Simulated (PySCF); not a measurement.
# NMR shielding calculation of C4H12BrPSi2

C4H12BrPSi2, SMILES CC[C@@H]1C[SiH2]P[Si@@H]1Br, computed with GIAO B3LYP/6-31G* NMR shielding, non-relativistic, gas phase (PySCF 2.14.0).

The geometry comes from this level: GFN2-xTB. Figures and captions count atoms from 1; the log counts them from 0 in places.

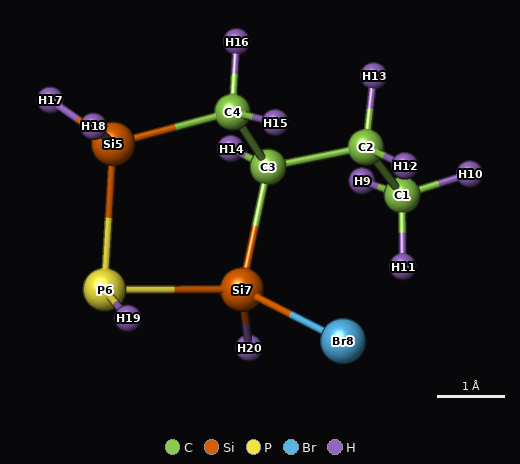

The structure as given in the input (ball-and-stick view, seen at a tilt; atoms are numbered from 1 in the order of the input).

The input
```
{"job": {"xc": "B3LYP", "basis": "6-31G*", "kind": "nmr", "pop": false}, "charge": 0, "multiplicity": 1}
C      2.596309    -0.808536     0.109896
C      1.639349     0.355098     0.330407
C      0.277436     0.138107    -0.329178
C     -0.616064     1.374077    -0.174349
Si    -2.382870     1.062723    -0.846968
P     -2.766022    -1.117673    -0.445668
Si    -0.678912    -1.397549     0.306873
Br    -0.534649    -1.409730     2.532370
H      2.699532    -1.025858    -0.951718
H      3.579066    -0.566857     0.507238
H      2.242727    -1.706190     0.612567
H      1.506742     0.514691     1.403913
H      2.085700     1.265419    -0.080935
H      0.443305    -0.029535    -1.401004
H     -0.668573     1.640810     0.886133
H     -0.159467     2.225890    -0.682191
H     -2.418185     1.222062    -2.302801
H     -3.369402     1.906272    -0.176711
H     -3.342629    -0.940530     0.794239
H     -0.138543    -2.692012    -0.095148
```

The first line tells a small driver script what to run in PySCF; the rest is the geometry in Å.

Run as:
```bash
OMP_NUM_THREADS=1 python <driver script> task.json out
```

What the program printed
```
coarse grid: 76952 points
cycle   1  E = -3653.8555902460  dE = -3.853e-01  |g| = 5.079e-01  |ddm| = 4.035e+00
cycle   2  E = -3653.8194855926  dE =  3.610e-02  |g| = 6.198e-01  |ddm| = 1.300e+00
cycle   3  E = -3653.9278778665  dE = -1.084e-01  |g| = 7.161e-02  |ddm| = 7.636e-01
cycle   4  E = -3653.9290685797  dE = -1.191e-03  |g| = 3.169e-02  |ddm| = 1.372e-01
cycle   5  E = -3653.9293560710  dE = -2.875e-04  |g| = 6.751e-03  |ddm| = 4.702e-02
cycle   6  E = -3653.9293655154  dE = -9.444e-06  |g| = 1.992e-03  |ddm| = 1.031e-02
final grid: 158152 points
cycle   7  E = -3653.9293935671  dE =  7.102e-07  |g| = 2.517e-03  |ddm| = 7.514e-03
cycle   8  E = -3653.9293918963  dE =  1.671e-06  |g| = 3.400e-03  |ddm| = 9.044e-03
cycle   9  E = -3653.9293956398  dE = -3.744e-06  |g| = 2.477e-04  |ddm| = 5.265e-03
cycle  10  E = -3653.9293956563  dE = -1.651e-08  |g| = 3.129e-05  |ddm| = 3.607e-04
cycle  11  E = -3653.9293956566  dE = -2.756e-10  |g| = 6.013e-06  |ddm| = 4.672e-05
```

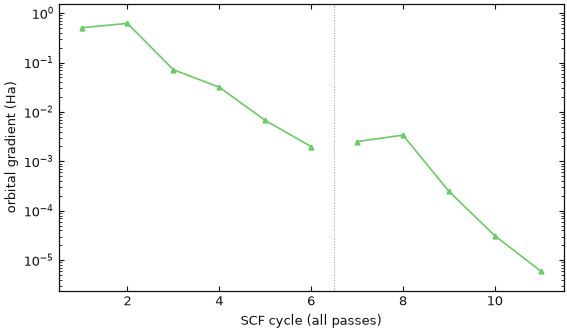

Convergence of the self-consistent field: orbital gradient against the SCF cycle. The dotted line marks the change from a coarse to the final integration grid. The first 6 cycles use a coarse grid, the final grid takes over at cycle 7, and the field converges after 11 cycles in all.

```
converged SCF energy = -3653.9293956566

GIAO shielding tensors (ppm)
atom      isotropic    diamagn.    paramagn.     s11        s22        s33       span
  0 C      174.904     247.021     -72.117    164.497    169.733    190.481     25.984
  1 C      162.005     243.540     -81.534    149.541    156.188    180.287     30.746
  2 C      155.021     244.974     -89.953    139.342    148.781    176.939     37.597
  3 C      173.253     246.981     -73.728    152.597    176.999    190.162     37.565
  4 Si     424.833     882.917    -458.084    358.714    440.932    474.853    116.140
  5 P      633.615     968.938    -335.323    548.894    653.104    698.846    149.953
  6 Si     351.861     881.128    -529.268    305.952    358.434    391.196     85.245
  7 Br    2734.929    3124.736    -389.807   2565.421   2717.316   2922.051    356.630
  8 H       31.618      30.553       1.064     27.676     29.722     37.455      9.779
  9 H       31.312      29.115       2.196     26.731     28.260     38.945     12.213
 10 H       31.283      30.439       0.845     25.989     33.157     34.703      8.714
 11 H       30.464      31.743      -1.279     27.605     31.094     32.692      5.087
 12 H       30.566      31.309      -0.743     24.619     30.818     36.262     11.643
 13 H       31.375      32.462      -1.088     27.223     30.820     36.080      8.857
 14 H       31.500      31.683      -0.183     27.855     30.709     35.937      8.082
 15 H       31.324      30.824       0.501     25.746     30.003     38.223     12.477
 16 H       28.182      30.329      -2.147     23.810     25.873     34.863     11.053
 17 H       27.719      29.638      -1.919     24.002     25.153     34.003     10.001
 18 H       31.991      31.849       0.143     25.849     29.918     40.207     14.357
 19 H       26.537      30.403      -3.866     23.082     24.263     32.266      9.184
```

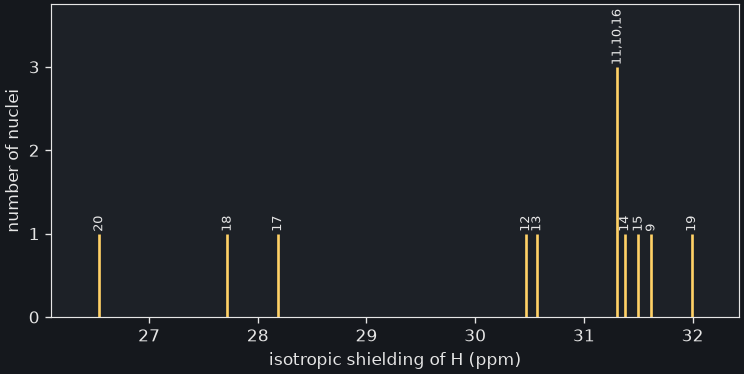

Isotropic shieldings of the hydrogen nuclei in this fixed geometry, labelled by atom number; shielding grows to the right, so chemical shift grows to the left. The least shielded is H20 (26.5 ppm), the most shielded H19 (32.0 ppm).

Summary

```json
{"quantity": "outcome", "value": "converged"}
{"quantity": "total energy", "value": "−3653.929396 hartree"}
{"quantity": "HOMO", "value": "−6.85 eV"}
{"quantity": "LUMO", "value": "−0.75 eV"}
{"quantity": "dipole moment", "value": "2.35 D"}
{"quantity": "isotropic shielding, C", "value": "155.0 to 174.9 ppm"}
{"quantity": "isotropic shielding, Si", "value": "351.9 to 424.8 ppm"}
{"quantity": "isotropic shielding, P", "value": "633.6 ppm"}
{"quantity": "isotropic shielding, Br", "value": "2734.9 ppm"}
{"quantity": "isotropic shielding, H", "value": "26.5 to 32.0 ppm"}
{"quantity": "hardware", "value": "1 CPU thread, shared host"}
{"quantity": "wall time", "value": "38 s"}
{"quantity": "peak memory", "value": "0.85 GiB"}
```

Spin–orbit coupling is left out, which matters for the heavy atoms.

Hardware used: one thread of Arm Neoverse V2. The machine was shared with other jobs.
